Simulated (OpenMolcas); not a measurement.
# Run report: CH₆FNSi, energy and gradient calculation (part 1 of 2)

The run: energy and gradient calculation of CH₆FNSi, SMILES CN[SiH2]F. Method and program: CASSCF/ANO-XS-VDZP, DKH2 (OpenMolcas 26.06).

The geometry comes from this level: PBE0-D4/def2-TZVP.

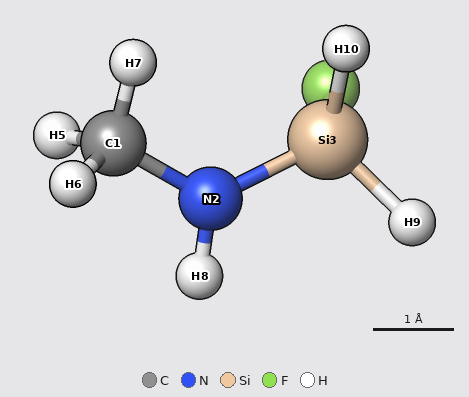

Fig. 1: The structure as given in the input (ball-and-stick view, seen at a tilt; atoms are numbered from 1 in the order of the input).

Input file:
```
>>> EXPORT MOLCAS_PRINT=2

&GATEWAY
  COORD=geom.xyz
  BASIS=ANO-XS-VDZP
  GROUP=NoSym
  RICD

&SEWARD
  RELATIVISTIC=R02E00

&RASSCF
  FILEORB=$CurrDir/step2.RasOrb
  SPIN=1
  NACTEL=2 0 0
  INACTIVE=20
  RAS2=2
  CIROOT=3 3 1
  RLXROOT=2
  ORBLISTING=Nothing

&ALASKA
```

File geom.xyz:
```
10

C     -0.849800     0.857200    -0.709100
N     -0.509200    -0.078400     0.343000
Si     1.025800    -0.740400     0.610900
F      1.444900    -1.904300    -0.413400
H     -1.310500     0.373600    -1.577700
H     -1.532000     1.630300    -0.344200
H      0.055800     1.360600    -1.055300
H     -1.307300    -0.518400     0.772500
H      1.028500    -1.356200     1.956800
H      2.036700     0.324700     0.419600
```

Run as:
```bash
export MOLCAS_MEM=1860
pymolcas step5.input > step5.log
```

Output:
```
--- Start Module: gateway ---

                                              &GATEWAY

                       available to each process: 1.9 GB of memory, 1 thread

++    Symmetry information:
      ---------------------

                    Character Table for C1

                             E
                    a        1  x, y, xy, Rz, z, xz, Ry, yz, Rx, I
--

++    Basis set information:
      ----------------------

      Basis set label: C.ANO-XS...3S2P1D.

      Electronic valence basis set:
      ------------------
      Associated Effective Charge   6.000000 au
      Associated Actual Charge      6.000000 au
      Nuclear Model: Finite nucleus - Gaussian distribution
        Gaussian exponent, Xi/bohr**(-2):  6.80775E+08

      Shell  nPrim  nBasis  Cartesian Spherical Contaminant
         s       8       3        X
         p       4       2        X
         d       1       1                 X

      Basis set label: N.ANO-XS...3S2P1D.

      Electronic valence basis set:
      ------------------
      Associated Effective Charge   7.000000 au
      Associated Actual Charge      7.000000 au
      Nuclear Model: Finite nucleus - Gaussian distribution
        Gaussian exponent, Xi/bohr**(-2):  6.28656E+08

      Shell  nPrim  nBasis  Cartesian Spherical Contaminant
         s       8       3        X
         p       4       2        X
         d       1       1                 X

      Basis set label: SI.ANO-XS...4S3P1D.

      Electronic valence basis set:
      ------------------
      Associated Effective Charge  14.000000 au
      Associated Actual Charge     14.000000 au
      Nuclear Model: Finite nucleus - Gaussian distribution
        Gaussian exponent, Xi/bohr**(-2):  4.34677E+08

      Shell  nPrim  nBasis  Cartesian Spherical Contaminant
         s      11       4        X
         p       7       3        X
         d       1       1                 X

      Basis set label: F.ANO-XS...3S2P1D.

      Electronic valence basis set:
      ------------------
      Associated Effective Charge   9.000000 au
      Associated Actual Charge      9.000000 au
      Nuclear Model: Finite nucleus - Gaussian distribution
        Gaussian exponent, Xi/bohr**(-2):  5.35469E+08

      Shell  nPrim  nBasis  Cartesian Spherical Contaminant
         s       8       3        X
         p       4       2        X
         d       1       1                 X

      Basis set label: H.ANO-XS...2S1P.

      Electronic valence basis set:
      ------------------
      Associated Effective Charge   1.000000 au
      Associated Actual Charge      1.000000 au
      Nuclear Model: Finite nucleus - Gaussian distribution
        Gaussian exponent, Xi/bohr**(-2):  2.12482E+09

      Shell  nPrim  nBasis  Cartesian Spherical Contaminant
         s       4       2        X
         p       1       1        X
--

++    Molecular structure info:
      -------------------------

                    ************************************************
                    **** Cartesian Coordinates / bohr, angstrom ****
                    ************************************************

     Center  Label                x              y              z                     x              y              z
        1      C1              -1.605889       1.619873      -1.340005             -0.849800       0.857200      -0.709100
        2      N2              -0.962249      -0.148155       0.648176             -0.509200      -0.078400       0.343000
        3      SI3              1.938481      -1.399153       1.154434              1.025800      -0.740400       0.610900
        4      F4               2.730465      -3.598605      -0.781213              1.444900      -1.904300      -0.413400
        5      H5              -2.476486       0.706002      -2.981421             -1.310500       0.373600      -1.577700
        6      H6              -2.895060       3.080821      -0.650444             -1.532000       1.630300      -0.344200
        7      H7               0.105447       2.571161      -1.994228              0.055800       1.360600      -1.055300
        8      H8              -2.470439      -0.979634       1.459813             -1.307300      -0.518400       0.772500
        9      H9               1.943583      -2.562847       3.697816              1.028500      -1.356200       1.956800
       10      H10              3.848805       0.613594       0.792929              2.036700       0.324700       0.419600

                    ***************************************
                    *    InterNuclear Distances / bohr    *
                    ***************************************

               1 C1            2 N2            3 SI3           4 F4            5 H5            6 H6
    1 C1       0.000000
    2 N2       2.737345        0.000000
    3 SI3      5.281979        3.199301        0.000000
    4 F4       6.807991        5.252133        3.035055        0.000000
    5 H5       2.070591        4.024484        6.405381        7.105132        0.000000
    6 H6       2.066839        3.981012        6.833072        8.733749        3.353867        0.000000
    7 H7       2.064371        3.939156        5.388644        6.813821        3.334629        3.326943
    8 H8       3.917125        1.903878        4.439350        6.239440        4.750365        4.595735
    9 H9       7.448056        4.855399        2.796963        4.664084        8.650699        8.612248
   10 H10      5.942701        4.873136        2.798424        4.633706        7.366381        7.324633

               7 H7            8 H8            9 H9           10 H10
    7 H7       0.000000
    8 H8       5.583345        0.000000
    9 H9       7.882649        5.196038        0.000000
   10 H10      5.060933        6.551027        4.707230        0.000000

                    *******************************************
                    *    InterNuclear Distances / angstrom    *
                    *******************************************

               1 C1            2 N2            3 SI3           4 F4            5 H5            6 H6
    1 C1       0.000000
    2 N2       1.448541        0.000000
    3 SI3      2.795103        1.692997        0.000000
    4 F4       3.602634        2.779309        1.606082        0.000000
    5 H5       1.095710        2.129665        3.389582        3.759874        0.000000
    6 H6       1.093724        2.106661        3.615906        4.621701        1.774790        0.000000
    7 H7       1.092418        2.084512        2.851548        3.605719        1.764609        1.760543
    8 H8       2.072853        1.007489        2.349203        3.301770        2.513785        2.431958
    9 H9       3.941342        2.569367        1.480089        2.468127        4.577753        4.557405
   10 H10      3.144742        2.578752        1.480862        2.452052        3.898121        3.876029

               7 H7            8 H8            9 H9           10 H10
    7 H7       0.000000
    8 H8       2.954579        0.000000
    9 H9       4.171318        2.749625        0.000000
   10 H10      2.678131        3.466654        2.490959        0.000000

                    **************************************
                    *    Valence Bond Angles / degree    *
                    **************************************
                          Atom centers                 Phi
                      2 N2       1 C1       5 H5       112.93
                      2 N2       1 C1       6 H6       111.15
                      2 N2       1 C1       7 H7       109.44
                      5 H5       1 C1       6 H6       108.31
                      5 H5       1 C1       7 H7       107.50
                      6 H6       1 C1       7 H7       107.28
                      1 C1       2 N2       8 H8       113.92
                      9 H9       3 SI3     10 H10      114.55

           ***************************************************************
           *              Valence Dihedral Angles / degree               *
           ***************************************************************
                    Atom centers                       Phi1     Phi2     Theta
           5 H5       1 C1       2 N2       8 H8        112.93   113.92   -65.75
           6 H6       1 C1       2 N2       8 H8        111.15   113.92    56.22
           7 H7       1 C1       2 N2       8 H8        109.44   113.92   174.55
--

            Nuclear Potential Energy            179.02237373 au

--- Stop Module: gateway /rc=_RC_ALL_IS_WELL_ ---

--- Start Module: seward ---

                                              &SEWARD

                       available to each process: 1.9 GB of memory, 1 thread

               SEWARD will generate:
                  Multipole Moment integrals up to order  2
                  Kinetic Energy integrals
                  Nuclear Attraction integrals (finite nuclei - Gaussian type)
                  One-Electron Hamiltonian integrals
                  Velocity integrals
                  Relativistic Douglas-Kroll-Hess integrals:
                    - Parametrization         : EXP
                    - DKH order of Hamiltonian: 2
                    - DKH order of Properties : 0
                         - multipole moment operators
                         - electric potential operators
                         - contact operators
                  Orbital angular momentum around (  0.9035  -1.0970   0.1364 )
                  Velocity quadrupole around (  0.9035  -1.0970   0.1364 )
                  RI decomposed two-electron repulsion integrals stored Cholesky style
                   - acCD auxiliary basis
                   - CD Threshold:   1.00E-04

                   Integrals are discarded if absolute value <: 1.00E-14
                   Integral cutoff threshold is set to       <: 1.00E-16

            Nuclear Potential Energy            179.02237373 au

      Basis set specifications :
      Symmetry species         a
      Basis functions           90

--- Stop Module: seward /rc=_RC_ALL_IS_WELL_ ---
--- Module seward spent 1 second ---

--- Start Module: rasscf ---

                                              &RASSCF

                       available to each process: 1.9 GB of memory, 1 thread

      Header of the ONEINT file:
      --------------------------

      OrdInt status: non-squared

      Cartesian coordinates in angstrom:
      -----------------------------------------------------
      No.  Label        X            Y            Z
      -----------------------------------------------------
       1   C1        -0.84980000   0.85720000  -0.70910000
       2   N2        -0.50920000  -0.07840000   0.34300000
       3   SI3        1.02580000  -0.74040000   0.61090000
       4   F4         1.44490000  -1.90430000  -0.41340000
       5   H5        -1.31050000   0.37360000  -1.57770000
       6   H6        -1.53200000   1.63030000  -0.34420000
       7   H7         0.05580000   1.36060000  -1.05530000
       8   H8        -1.30730000  -0.51840000   0.77250000
       9   H9         1.02850000  -1.35620000   1.95680000
      10   H10        2.03670000   0.32470000   0.41960000
      -----------------------------------------------------
      Nuclear repulsion energy =  179.02237373

++    Wave function specifications:
      -----------------------------

      Number of closed shell electrons          40
      Number of electrons in active shells       2
      Max number of holes in RAS1 space          0
      Max nr of electrons in RAS3 space          0
      Number of inactive orbitals               20
      Number of active orbitals                  2
      Number of secondary orbitals              68
      Spin quantum number                      0.0
      State symmetry                             1
--

++    Orbital specifications:
      -----------------------

      Symmetry species                           1
                                                 a
      Frozen orbitals                            0
      Inactive orbitals                         20
      Active orbitals                            2
      RAS1 orbitals                              0
      RAS2 orbitals                              2
      RAS3 orbitals                              0
      Secondary orbitals                        68
      Deleted orbitals                           0
      Number of basis functions                 90
--

++    CI expansion specifications:
      ----------------------------

      Number of CSFs                             3
      Number of spin combinations                3
      Number of determinants                     4
      Number of root(s) required                 3
      Root chosen for geometry opt.              2
      CI roots used                              1     2     3
      weights                                0.333 0.333 0.333
      highest root included in the CI            3
      max. size of the explicit Hamiltonian      3
--

++    Optimization specifications:
      ----------------------------

      RASSCF algorithm: LK RI/DF
      Maximum number of macro iterations       200
      Maximum number of SX iterations          100
      Threshold for RASSCF energy            1.000E-08
      Threshold for max MO rotation          1.000E-01
      Threshold for max BLB element          1.000E-04
      Level shift parameter                  5.000E-01
      Make Quasi-Newton update
--

      The MO-coefficients are taken from the file:
      step2.RasOrb
      Title: RASSCF average (pseudo-natural) orbitals

      Total molecular charge    0.00

      ************************************************************************************************************************
      *                                            Wave function control section                                             *
      ************************************************************************************************************************

                                         RASSCF iterations: Energy and convergence statistics
                                         ----------------------------------------------------

          iter iter root      energy       change     param      element    value   shift minimum  type update hh:mm:ss
 Nr of preliminary CI iterations:   1
        1   1    3    0  -484.62495604    0.00E+00  -5.16E-06   21  31 1 -4.09E-06   0.21   0.00    SX    NO    0:00:00
        2   1    3    0  -484.62495604   -4.43E-10   3.42E-06   21  31 1 -2.38E-06   0.21   0.00    SX    NO    0:00:00
        3   1    3    0  -484.62495604   -2.17E-10  -2.53E-06   19  22 1 -1.80E-06   0.21   0.00    SX    NO    0:00:00
        4   1    3    0  -484.62495604   -8.00E-11  -2.03E-06   19  22 1 -1.45E-06   0.21   0.00    SX    NO    0:00:00
      Convergence after  4 iterations
        5   1    3    0  -484.62495604   -2.92E-11  -2.03E-06   19  22 1 -1.21E-06   0.21   0.00    SX    NO    0:00:00

      ************************************************************************************************************************
                                                      Wave function printout:
                       occupation of active orbitals, and spin coupling of open shells (u,d: Spin up or down)
      ************************************************************************************************************************

      Note: transformation to natural orbitals
      has been made, which may change the order of the CSFs.

      printout of CI-coefficients larger than  0.05 for root  1
      energy=    -484.943610
      conf/sym  11     Coeff  Weight
             1  20   0.80034 0.64054
             2  ud   0.57140 0.32650
             3  02   0.18155 0.03296

      printout of CI-coefficients larger than  0.05 for root  2
      energy=    -484.672882
      conf/sym  11     Coeff  Weight
             1  20  -0.55415 0.30709
             2  ud   0.58941 0.34741
             3  02   0.58780 0.34550

      printout of CI-coefficients larger than  0.05 for root  3
      energy=    -484.258376
      conf/sym  11     Coeff  Weight
             1  20   0.22886 0.05238
             2  ud  -0.57104 0.32609
             3  02   0.78837 0.62153

      Natural orbitals and occupation numbers for root  1
      sym 1:   1.999356   0.000644

      Natural orbitals and occupation numbers for root  2
      sym 1:   0.952438   1.047562

      Natural orbitals and occupation numbers for root  3
      sym 1:   0.000604   1.999396

      ************************************************************************************************************************
      *                                                    Final results                                                     *
      ************************************************************************************************************************

++    Final optimization conditions:
      ------------------------------
```

Cost: the OpenMolcas run behind this (10 atoms in its input) took 11 s on one thread of AMD EPYC 7R43 (Zen 3). The host was shared, so the time is rough.
